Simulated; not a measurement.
# PbS (h-MgO (five-fold) type): Wannier runs under varied settings

Aim: run 3 Wannier inputs for PbS (h-MgO (five-fold) type) as typed, and read from each log whether it ends well.

Computed with an electronic-structure code (plane waves, PAW; the settings change from run to run, as each input shows, unless a step's input says otherwise).

1 further run of the same task is left out (it didn't finish).

**1. The starting structure**

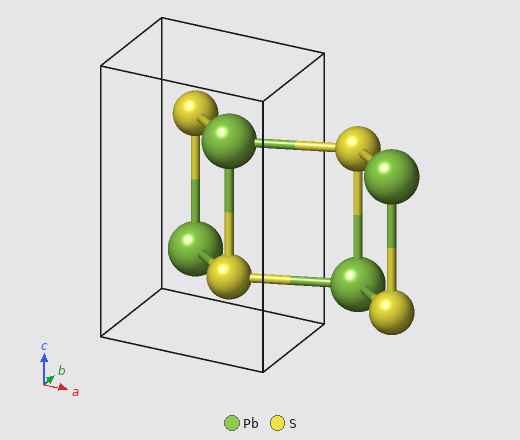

Start, viewed slightly off an axis; lead green, sulfur yellow. 2×1×1 cells are drawn.

Structure file:

```cif
data_structure
_symmetry_space_group_name_H-M 'P 1'
_symmetry_Int_Tables_number 1
_cell_length_a 4.9971
_cell_length_b 4.9971
_cell_length_c 5.9971
_cell_angle_alpha 90.000
_cell_angle_beta 90.000
_cell_angle_gamma 120.000
_cell_volume 129.69
loop_
_atom_site_label
_atom_site_type_symbol
_atom_site_fract_x
_atom_site_fract_y
_atom_site_fract_z
_atom_site_occupancy
Pb1 Pb 0.33333 0.66667 0.25000 1
Pb2 Pb 0.66667 0.33333 0.75000 1
S1 S 0.66667 0.33333 0.25000 1
S2 S 0.33333 0.66667 0.75000 1
```

The cell was relaxed beforehand with r2SCAN; those runs aren't shown. No run includes spin-orbit coupling, which matters for Pb.

**2. Input 1**

Contents of input.yaml:

```yaml
crystal:
  lattice:
    - [4.9970879619, 0.0, 0.0]
    - [-2.4985439809, 4.3276051199, 0.0]
    - [0.0, 0.0, 5.9970707141]
  atoms:
    - { symbol: Pb, position: [0.3333333333, 0.6666666667, 0.25] }
    - { symbol: Pb, position: [0.6666666667, 0.3333333333, 0.75] }
    - { symbol: S, position: [0.6666666667, 0.3333333333, 0.25] }
    - { symbol: S, position: [0.3333333333, 0.6666666667, 0.75] }
kpoints:
  mp_grid: { grid: [6, 6, 4] }
  band_path:
    path:
      - [[0.0, 0.0, 0.0], [0.5, -4.363292015109e-17, 0.0], [0.3333333333333, 0.3333333333333, 0.0], [0.0, 0.0, 0.0], [0.0, 0.0, 0.5], [0.5, -4.363292015109e-17, 0.5], [0.3333333333333, 0.3333333333333, 0.5], [0.0, 0.0, 0.5]]
      - [[0.5, -4.363292015109e-17, 0.5], [0.5, -4.363292015109e-17, 0.0]]
      - [[0.3333333333333, 0.3333333333333, 0.5], [0.3333333333333, 0.3333333333333, 0.0]]
    npoints: 10
hamiltonian:
  xc: r2scan
scf:
  occupations: { method: fixed }
  n_extra_bands: 8
output:
  forces: false
  stress: false
  eigenvalues: true
  wannier:
    kmesh: [6, 6, 4]
    projections: [{ species: Pb, l: s, shell: 6 }, { species: S, l: p, shell: 3 }]
    minimise: true
    write_hr: true
    conv_tol: 1.0e-08
    max_iter: 3000
    disentanglement: { window: [-4.32, 19.4], frozen_window: [3.18, 7.9] }
  write_density: true
  write_potential: true
  elf: true
  volumetric_format: npy
```

Command:

```
$ dft run input.yaml --threads 4 --pin off --max-ram 3686MiB --backend cpu --events-out ev --progress --plain --runs-dir out
```

Log:

```text
Warning: RAYON_NUM_THREADS=4 ignored (pool sized by the plan → 4); use --threads N
scf.n_extra_bands = 8 over 20 filled bands (N_el = 40.0): the run solves 28 bands
Engine: dft, aarch64-unknown-linux-gnu
Pseudopotentials: kind: paw
Pseudopotential: Pb, paw, valence charge 14, recommended cutoff 500 eV (meta_gga), Pb.paw
Pseudopotential: S, paw, valence charge 6, recommended cutoff 500 eV (meta_gga), S.paw
Functional definition: r2SCAN
  parameter k0 = 0.174
  parameter k1 = 0.065
  parameter a1 = 4.9479
  exchange = r2scan_x(k0 = k0, k1 = k1, a1 = a1)
  correlation = r2scan_c
Crystal: 4 atoms, lattice volume = 129.689 Å³
Basis set: ecut = 500 eV, 3303 PW (Γ), exchange–correlation on 160×160×180 points (64 copies of the dense FFT grid, shifted against one another)
Bands: 28, of which v1, the nominal top of the filled ones, is band 20 counted from 1 (19 counted from 0)
Symmetry: 24 space group operations
Space group: P63/mmc (ITA 194), of the structure as read, at distance tolerance 5.1e-5 Å
k-points: 21 of 144
Non-local potential: Pb, projectors of the file, l = 0: 2, l = 1: 2, l = 2: 2, l = 3: 2
Non-local potential: S, projectors of the file, l = 0: 2, l = 1: 2, l = 2: 2
PAW form: soft (Blöchl's): semilocal exchange-correlation on the pseudo side does not see the compensation charge
PAW frozen core: Pb, regenerated for the run's functional (the file was generated under x = pbe(κ = 0.804, μ = 0.2195149727645171), c = pbe(β = 0.06672455060314922))
PAW frozen core: S, regenerated for the run's functional (the file was generated under x = pbe(κ = 0.804, μ = 0.2195149727645171), c = pbe(β = 0.06672455060314922))
PAW one-centre angular grid: Pb, 590 points (default); XC on 160 Gauss nodes
PAW one-centre angular grid: S, 302 points (default); XC on 160 Gauss nodes
Initial density: superposition of atomic densities (neutral atoms: chi_scale 0, normalization atom), corrected by the library's trained network
Initial wavefunctions: pseudopotential atomic-orbital guess
Functional: x = r2scan, c = r2scan; τ floored in thin density (d = 2e-4 eV/Å³)
SCF iter   1: F=—  HF=-25655.519567 eV  |F-HF|=—  |Δ(HF+E_count)|=         —  Δρ=5.55e-3  dr2=2.98e-2  dr2_τ=6.39e-3  ethr=1.77e-3  ⟨swp⟩=4.8  Hψ=2354  notcnv=0  defer=116
preconditioner: auto → Resta (q_TF=auto, 2.243 Å⁻¹)  ε∞=2.7  [insulator: Δε(μ)=1.713 eV  Ē_g=15.886 eV  n_scr=22 (ndim 8)  ℏωp=20.6 eV  f_vac=0.122  ε∞_Penn≈2.7]
SCF iter   2: F=—  HF=-25655.529246 eV  |F-HF|=—  |Δ(HF+E_count)|=   9.68e-3  Δρ=2.42e-3  dr2=7.08e-3  dr2_τ=2.00e-4  ethr=7.45e-5  ⟨swp⟩=2.1  Hψ=1223  notcnv=0  defer=126
SCF iter   3: F=—  HF=-25655.528978 eV  |F-HF|=—  |Δ(HF+E_count)|=   2.68e-4  Δρ=6.67e-4  dr2=4.49e-4  dr2_τ=3.44e-5  ethr=1.77e-5  ⟨swp⟩=3.0  Hψ=1012  notcnv=0  defer=124
SCF iter   4: F=—  HF=-25655.529084 eV  |F-HF|=—  |Δ(HF+E_count)|=   1.07e-4  Δρ=1.83e-4  dr2=7.53e-5  dr2_τ=7.02e-6  ethr=1.12e-6  ⟨swp⟩=2.4  Hψ=756  notcnv=0  defer=124
SCF iter   5: F=—  HF=-25655.529137 eV  |F-HF|=—  |Δ(HF+E_count)|=   5.26e-5  Δρ=4.73e-5  dr2=3.39e-6  dr2_τ=6.61e-8  ethr=1.88e-7  ⟨swp⟩=2.0  Hψ=716  notcnv=0  defer=78
SCF iter   6: F=—  HF=-25655.529140 eV  |F-HF|=—  |Δ(HF+E_count)|=   3.66e-6  Δρ=1.32e-5  dr2=1.76e-7  dr2_τ=6.03e-9  ethr=8.49e-9  ⟨swp⟩=2.0  Hψ=758  notcnv=0  defer=80
SCF iter   7: F=-25655.529141 eV  HF=-25655.529141 eV  |F-HF|=1.71e-9  |Δ(HF+E_count)|=   8.61e-8  Δρ=2.46e-6  dr2=1.25e-8  dr2_τ=4.29e-10  ethr=2.50e-10  ⟨swp⟩=9.3  Hψ=2796  notcnv=0
SCF 1 converged in 7 iterations: F = -25655.529141 eV  dr2 = 1.25e-8
NSCF: frozen V_eff on 93 k-points
NSCF: frozen V_eff on 25 k-points
the Wannier pass solved 25 of the 144 points of its mesh, and has the states at the others by symmetry: states obtained by the crystal's operations at points that were solved too leave a residual of 2.12e-13 eV (read by the count's bands and the next), within 5.56e-6 eV
NSCF: frozen V_eff on 25 k-points
the Wannier pass solved 25 of the 144 points of its mesh, and has the states at the others by symmetry: states obtained by the crystal's operations at points that were solved too leave a residual of 3.46e-13 eV (read by the count's bands and the next), within 5.56e-6 eV
NSCF: frozen V_eff on 25 k-points
the Wannier pass solved 25 of the 144 points of its mesh, and has the states at the others by symmetry: states obtained by the crystal's operations at points that were solved too leave a residual of 3.93e-13 eV (read by the count's bands and the next), within 5.56e-6 eV
SCF converged after 7 iterations
Free energy (F): -25655.529141 eV
Harris-Foulkes:  -25655.529141 eV  (|F-HF|=1.71e-9)
Internal energy: -25655.529141 eV  (E = F + TS)
E sigma→0 (E₀):  -25655.529141 eV
Fermi energy:    5.678253 eV
--- Per-component energies (eV) ---
  E_band       = -229.342789
  E_kinetic    = 784.226635
  E_local      = -3004.335682  (includes V_loc(G=0)·N_el)
  E_nonlocal   = 758.038738
  E_hartree    = 1184.314202
  E_xc         = -600.405515
  E_vxc        = -479.434550  (∫ρ·V_xc dr)
  E_paw        = -22080.401146  (= ΣΔE_a)
  E_vpaw       = -686.686856  (= ΣTr[D̂ρ^β])
  E_aug_tail   = 0.000039  (compensation charges beyond the density's cutoff)
  E_vtau       = 30.223366  (kinetic-family band-sum trace: ∫τ·v_τ [+ j·A + Jᵃ·Aᵃ] dr)
  E_ewald      = -2698.677884
  E_core_change = 1.711471  (= ΣΔE_core)
  E_smearing   = -0.000000  (= −TS)
  E_closure    = -0.000000  (closes the sum)
  Σ components = -25655.529141   (vs F -25655.529141, Δ=0.00e0)
--- Band table (eV; the first three rows and the last of 21) ---
  k-point 0: bands = ["-11.7542", "-11.6496", "-11.6496", "-11.6494", "-11.6494", "-11.6493", "-11.6493", "-11.6203", "-11.6012", "-11.6012", "-7.9006", "-6.4203", "-1.4023", "-0.2983", "0.9923", "2.5100", "2.5100", "3.6458", "3.6561", "3.6561", "7.9052", "7.9052", "9.3052", "9.3052", "10.7172", "11.4293", "11.5856", "12.7988"]
  k-point 1: bands = ["-11.7263", "-11.6625", "-11.6625", "-11.6552", "-11.6552", "-11.6304", "-11.6295", "-11.6295", "-11.6029", "-11.6029", "-7.7354", "-6.6960", "-1.6179", "-0.8044", "2.1676", "2.6751", "2.6751", "3.4947", "3.4947", "4.4552", "7.9088", "7.9088", "8.8781", "8.8781", "9.2857", "10.4205", "11.1014", "13.4506"]
  k-point 2: bands = ["-11.6695", "-11.6695", "-11.6634", "-11.6634", "-11.6634", "-11.6634", "-11.6119", "-11.6119", "-11.6119", "-11.6119", "-7.2707", "-7.2707", "-1.4664", "-1.4664", "3.0846", "3.0846", "3.0846", "3.0846", "4.3118", "4.3118", "8.2121", "8.2121", "8.2121", "8.2121", "8.5178", "8.5178", "11.9530", "11.9530"]
  k-point 20: bands = ["-11.6743", "-11.6743", "-11.6531", "-11.6531", "-11.6427", "-11.6427", "-11.6219", "-11.6219", "-11.6190", "-11.6190", "-6.7817", "-6.7817", "-2.9439", "-2.9439", "1.9799", "1.9799", "4.1308", "4.1308", "5.6783", "5.6783", "7.4008", "7.4008", "8.7228", "8.7228", "9.9479", "9.9479", "12.7474", "12.7474"]
Error: a combination of the trial orbitals is all but absent from the optimal subspace at ik = 58: its weight there is 1.8e-15 of the largest combination's or less, which the computation cannot tell from zero, so that the projections give no starting gauge (the trial orbitals are those of output.wannier.projections, and ik = 58 is k-point 59 of the .win and .amn files); move output.wannier.disentanglement.frozen_window, whose bands are always kept in the subspace
```

It took 21 s on 4 threads of Arm Neoverse V2, shared host; peak memory 0.9 GiB.

What is wrong: It ended in an error. Some combination of the trial orbitals has almost no weight, at one k point, in the states chosen from the window. Cure: choose trial orbitals that match the bands, or move the windows as the message advises.

**3. Input 2**

Changes to input.yaml since step 2:

```diff
@@ -19,6 +19,6 @@
 hamiltonian:
-  xc: r2scan
+  xc: pbe
 scf:
   occupations: { method: fixed }
-  n_extra_bands: 8
+  n_extra_bands: 10
 output:
@@ -29,3 +29,6 @@
     kmesh: [6, 6, 4]
-    projections: [{ species: Pb, l: s, shell: 6 }, { species: S, l: p, shell: 3 }]
+    projections:
+      - { species: Pb, l: s, shell: 6 }
+      - { species: S, l: p, shell: 3 }
+      - { species: S, l: s, shell: 3 }
     minimise: true
@@ -33,7 +36,3 @@
     conv_tol: 1.0e-08
-    max_iter: 3000
-    disentanglement: { window: [-4.32, 19.4], frozen_window: [3.18, 7.9] }
-  write_density: true
-  write_potential: true
-  elf: true
-  volumetric_format: npy
+    max_iter: 1000
+    disentanglement: { window: [-4.17, 19.25], frozen_window: [3.33, 7.75] }
```

Command:

```
$ dft run input.yaml --threads 4 --pin off --max-ram 3686MiB --backend cpu --events-out ev --progress --plain --runs-dir out
```

Log:

```text
Warning: RAYON_NUM_THREADS=4 ignored (pool sized by the plan → 4); use --threads N
scf.n_extra_bands = 10 over 20 filled bands (N_el = 40.0): the run solves 30 bands
[... 2 set-up lines as earlier in the session ...]
Pseudopotential: Pb, paw, valence charge 14, recommended cutoff 420 eV (normal), Pb.paw
Pseudopotential: S, paw, valence charge 6, recommended cutoff 420 eV (normal), S.paw
Functional definition: PBE
  parameter kappa = 0.804
  parameter beta = 0.06672455060314922
  exchange = pbe_x(kappa = kappa, mu = beta*pi^2/3)
  correlation = pbe_c(beta = beta)
Crystal: 4 atoms, lattice volume = 129.689 Å³
Basis set: ecut = 420 eV, 2523 PW (Γ)
Bands: 30, of which v1, the nominal top of the filled ones, is band 20 counted from 1 (19 counted from 0)
[... 2 set-up lines as earlier in the session ...]
k-points: 21 of 144
[... 3 set-up lines as earlier in the session ...]
PAW one-centre angular grid: Pb, 590 points (default); XC on 64 Gauss nodes
PAW one-centre angular grid: S, 110 points (default); XC on 64 Gauss nodes
[... 2 set-up lines as earlier in the session ...]
Functional: x = pbe(κ = 0.804, μ = 0.2195149727645171), c = pbe(β = 0.06672455060314922)
SCF iter   1: F=—  HF=-25618.828465 eV  |F-HF|=—  |Δ(HF+E_count)|=         —  Δρ=1.54e-3  dr2=6.89e-3  ethr=1.77e-3  ⟨swp⟩=5.0  Hψ=2424  notcnv=0  defer=155
preconditioner: auto → Resta (q_TF=auto, 2.243 Å⁻¹)  ε∞=2.7  [insulator: Δε(μ)=1.444 eV  Ē_g=15.947 eV  n_scr=22 (ndim 8)  ℏωp=20.6 eV  f_vac=0.123  ε∞_Penn≈2.7]
SCF iter   2: F=—  HF=-25618.825718 eV  |F-HF|=—  |Δ(HF+E_count)|=   2.75e-3  Δρ=6.75e-4  dr2=1.02e-3  ethr=1.72e-5  ⟨swp⟩=2.9  Hψ=1230  notcnv=0  defer=166
SCF iter   3: F=—  HF=-25618.826139 eV  |F-HF|=—  |Δ(HF+E_count)|=   4.21e-4  Δρ=2.98e-4  dr2=2.81e-4  ethr=2.55e-6  ⟨swp⟩=2.2  Hψ=652  notcnv=0  defer=166
SCF iter   4: F=—  HF=-25618.826367 eV  |F-HF|=—  |Δ(HF+E_count)|=   2.28e-4  Δρ=6.90e-5  dr2=1.48e-5  ethr=7.03e-7  ⟨swp⟩=2.0  Hψ=776  notcnv=0  defer=162
SCF iter   5: F=—  HF=-25618.826390 eV  |F-HF|=—  |Δ(HF+E_count)|=   2.27e-5  Δρ=3.14e-5  dr2=1.35e-6  ethr=3.70e-8  ⟨swp⟩=2.8  Hψ=925  notcnv=0  defer=113
SCF iter   6: F=-25618.826396 eV  HF=-25618.826396 eV  |F-HF|=2.42e-7  |Δ(HF+E_count)|=   5.92e-6  Δρ=4.57e-6  dr2=2.75e-8  ethr=2.50e-10  ⟨swp⟩=9.8  Hψ=3862  notcnv=0
SCF 1 converged in 6 iterations: F = -25618.826396 eV  dr2 = 2.75e-8
NSCF: frozen V_eff on 93 k-points
NSCF: frozen V_eff on 25 k-points
the Wannier pass solved 25 of the 144 points of its mesh, and has the states at the others by symmetry: states obtained by the crystal's operations at points that were solved too leave a residual of 2.86e-13 eV (read by the count's bands and the next), within 5.56e-6 eV
NSCF: frozen V_eff on 25 k-points
the Wannier pass solved 25 of the 144 points of its mesh, and has the states at the others by symmetry: states obtained by the crystal's operations at points that were solved too leave a residual of 2.63e-13 eV (read by the count's bands and the next), within 5.56e-6 eV
NSCF: frozen V_eff on 25 k-points
the Wannier pass solved 25 of the 144 points of its mesh, and has the states at the others by symmetry: states obtained by the crystal's operations at points that were solved too leave a residual of 3.37e-13 eV (read by the count's bands and the next), within 5.56e-6 eV
SCF converged after 6 iterations
Free energy (F): -25618.826396 eV
Harris-Foulkes:  -25618.826396 eV  (|F-HF|=2.42e-7)
Internal energy: -25618.826396 eV  (E = F + TS)
E sigma→0 (E₀):  -25618.826396 eV
Fermi energy:    5.829688 eV
--- Per-component energies (eV) ---
  E_band       = -205.805434
  E_kinetic    = 785.911602
  E_local      = -3001.913582  (includes V_loc(G=0)·N_el)
  E_nonlocal   = 756.846298
  E_hartree    = 1181.751887
  E_xc         = -636.203723
  E_vxc        = -439.682454  (∫ρ·V_xc dr)
  E_paw        = -22006.541093  (= ΣΔE_a)
  E_vpaw       = -670.475751  (= ΣTr[D̂ρ^β])
  E_aug_tail   = 0.000099  (compensation charges beyond the density's cutoff)
  E_ewald      = -2698.677884
  E_smearing   = -0.000000  (= −TS)
  E_closure    = 0.000000  (closes the sum)
  Σ components = -25618.826396   (vs F -25618.826396, Δ=0.00e0)
--- Band table (eV; the first three rows and the last of 21) ---
  k-point 0: bands = ["-10.9396", "-10.8473", "-10.8473", "-10.8467", "-10.8467", "-10.8455", "-10.8455", "-10.8197", "-10.7967", "-10.7967", "-7.1484", "-5.7089", "-1.1038", "-0.0808", "1.3057", "2.8028", "2.8028", "3.9339", "3.9493", "3.9493", "7.8528", "7.8528", "9.1914", "9.1914", "10.9000", "11.2078", "11.3909", "12.5037", "12.5037", "14.3232"]
  k-point 1: bands = ["-10.9146", "-10.8592", "-10.8592", "-10.8525", "-10.8525", "-10.8288", "-10.8262", "-10.8262", "-10.7987", "-10.7987", "-6.9871", "-5.9763", "-1.2998", "-0.5386", "2.4294", "2.9663", "2.9663", "3.7864", "3.7864", "4.6940", "7.8551", "7.8551", "8.7865", "8.7865", "9.1504", "10.2623", "11.2512", "13.2240", "13.2240", "13.4799"]
  k-point 2: bands = ["-10.8637", "-10.8637", "-10.8603", "-10.8603", "-10.8603", "-10.8603", "-10.8083", "-10.8083", "-10.8083", "-10.8083", "-6.5348", "-6.5348", "-1.1537", "-1.1537", "3.3742", "3.3742", "3.3742", "3.3742", "4.5227", "4.5227", "8.1487", "8.1487", "8.1487", "8.1487", "8.4012", "8.4012", "12.0782", "12.0782", "14.9225", "14.9225"]
  k-point 20: bands = ["-10.8688", "-10.8688", "-10.8498", "-10.8498", "-10.8405", "-10.8405", "-10.8184", "-10.8184", "-10.8153", "-10.8153", "-6.0476", "-6.0476", "-2.5552", "-2.5552", "2.2983", "2.2983", "4.4093", "4.4093", "5.8297", "5.8297", "7.2487", "7.2487", "8.6206", "8.6206", "9.9258", "9.9258", "12.6038", "12.6038", "14.2446", "14.2446"]
Error: a combination of the trial orbitals is all but absent from the optimal subspace at ik = 0: its weight there is 2.2e-15 of the largest combination's or less, which the computation cannot tell from zero, so that the projections give no starting gauge (the trial orbitals are those of output.wannier.projections, and ik = 0 is k-point 1 of the .win and .amn files); move output.wannier.disentanglement.frozen_window, whose bands are always kept in the subspace
```

It took 39 s on 4 threads of Arm Neoverse V2, shared host; peak memory 0.66 GiB.

Diagnosis: The run stopped with an error. Some combination of the trial orbitals has almost no weight, at one k point, in the states chosen from the window. Fix: choose trial orbitals that match the bands, or move the windows as the message advises.

**4. Input 3**

Changes to input.yaml since step 3:

```diff
@@ -22,3 +22,3 @@
   occupations: { method: fixed }
-  n_extra_bands: 10
+  n_extra_bands: 6
 output:
@@ -29,6 +29,3 @@
     kmesh: [6, 6, 4]
-    projections:
-      - { species: Pb, l: s, shell: 6 }
-      - { species: S, l: p, shell: 3 }
-      - { species: S, l: s, shell: 3 }
+    projections: [{ species: S, l: p, shell: 3 }]
     minimise: true
@@ -37,2 +34,2 @@
     max_iter: 1000
-    disentanglement: { window: [-4.17, 19.25], frozen_window: [3.33, 7.75] }
+    disentanglement: { window: [13.25, -2.17] }
```

Command:

```
$ dft run input.yaml --threads 4 --pin off --max-ram 3686MiB --backend cpu --events-out ev --progress --plain --runs-dir out
```

Log:

```text
Error: invalid value for `output.wannier.disentanglement.window`: [13.25, -2.17] eV must be finite with min < max
```

It took 0.05 s on 4 threads of Arm Neoverse V2, shared host; peak memory 0.076 GiB.

Diagnosis: Refused before any calculation. The outer window runs backwards. Cure: put the lower energy first.

**5. Summary**

```tsv
input	settings	ended	fault	time
1	r2SCAN, 8 functions, 6×6×4, window -4.32 to 19.4 eV, frozen 3.18 to 7.9 eV	stopped by an error	some combination of the trial orbitals has almost no weight, at one k point, in the states chosen from the window	21 s
2	PBE, 10 functions, 6×6×4, window -4.17 to 19.25 eV, frozen 3.33 to 7.75 eV	stopped by an error	some combination of the trial orbitals has almost no weight, at one k point, in the states chosen from the window	39 s
3	PBE, 6 functions, 6×6×4, window 13.25 to -2.17 eV	refused	the outer window runs backwards	0.05 s
```

In words: 2 stopped by an error, 1 refused. No run passed without a fault or warning, so no result is quoted.
